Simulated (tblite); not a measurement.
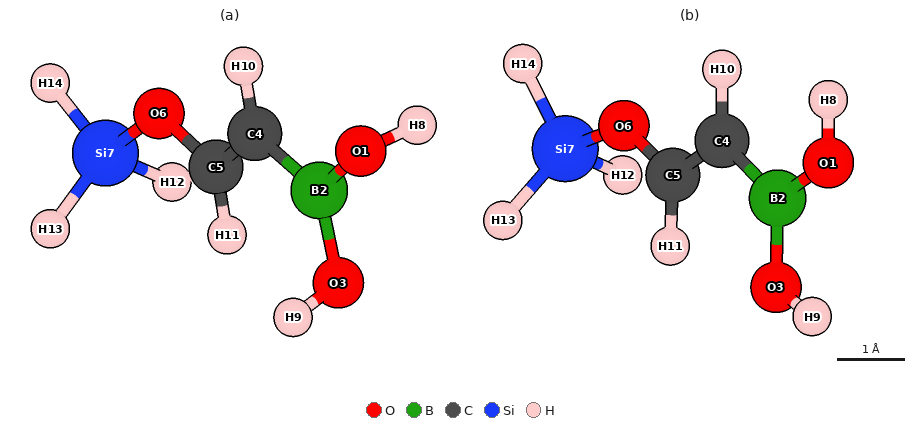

The structure of C2H7BO3Si before (left) and after (right) a relaxation, at one scale.

The picture is a ball-and-stick view, seen from a free direction.

Level of theory: GFN2-xTB geometry optimisation, gas phase in tblite 0.8.0. 

### Describe what moved and what it gained.

The largest move after the best rigid fit is that of H9, 0.96 Å. Largest moves by element: H 0.96 Å, O 0.40 Å, C 0.21 Å, B 0.13 Å, Si 0.07 Å. Among the contacts that change: B2–O3 1.473 → 1.353 Å, O6–Si7 1.744 → 1.627 Å, O1–B2 1.444 → 1.366 Å, C5–O6 1.392 → 1.342 Å. Bond angles that change, for instance: C5–O6–Si7 121.3° → 133.2°, B2–O1–H8 105.1° → 115.9°, O6–Si7–H14 109.8° → 99.3°. Among other motions, groups turn about O1–B2 by about 90°, B2–O3 by about 90°. Over 94 geometry steps the energy falls by 1.527 eV. Cost: 0.91 s on 1 thread of Arm Neoverse N1, with other jobs on the host.
